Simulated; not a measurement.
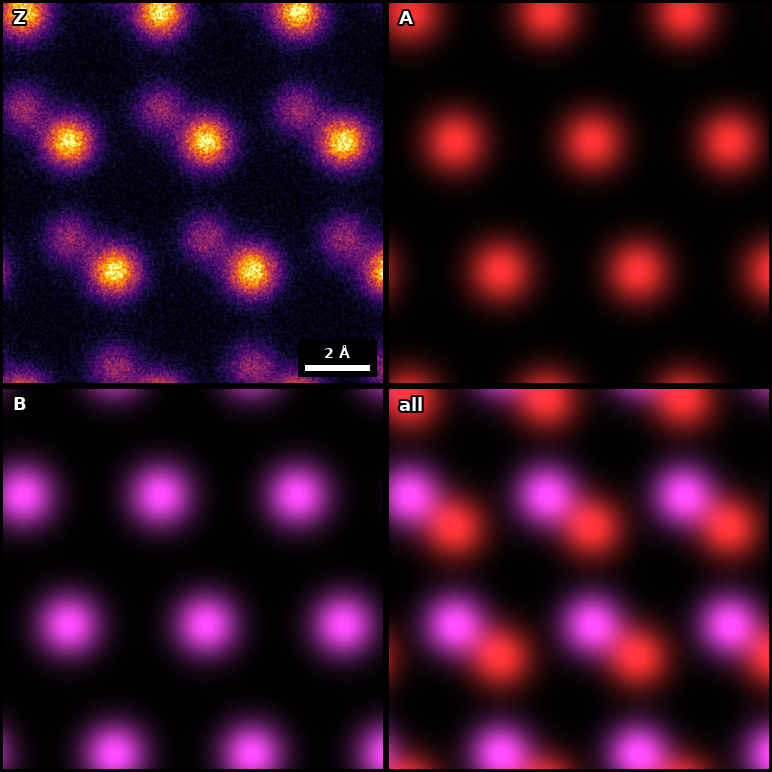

ThSb (F-43m, No. 216) along [110]. Panel Z: Simulated incoherent Z contrast: every atom adds Z^1.7 spread by a probe of 1.21 Å full width; channelling and multiple scattering are left out. The probe carries 25 % of its weight in a tail 2.5 times as wide. Shot noise was added. The other panels are simulated element maps (the number of atoms of one element along the beam, blurred by 1.6 Å; each on its own scale, no channelling); the last overlays them. Atomic positions: the geometry relaxed with the program, DFT r2SCAN, scalar-relativistic, plane waves, PAW; the starting structure was generated, so it need not be a known form of this composition.

```xyz
8
Lattice="7.0813 0.0000 0.0000 0.0000 7.0813 0.0000 0.0000 0.0000 7.0813" Properties=species:S:1:pos:R:3 pbc="T T T"
Th    0.0000    0.0000    0.0000
Sb    1.7703    1.7703    5.3110
Th    0.0000    3.5407    3.5407
Sb    1.7703    5.3110    1.7703
Th    3.5407    0.0000    3.5407
Sb    5.3110    1.7703    1.7703
Th    3.5407    3.5407    0.0000
Sb    5.3110    5.3110    5.3110
```

Q: Which element does each lettered map show?

A: Th, B: Sb. The projected cell (4.34 × 4.34 Å, 109°) holds 2 columns: 1 of Th and 1 of Sb. No column is shared by two of the mapped elements.

Time and hardware: a run of the r2SCAN elastic-constant calculation behind this (2 atoms in its input) needed 2.4 min (wall time) on 2 threads (processor not recorded). The program was a development build.
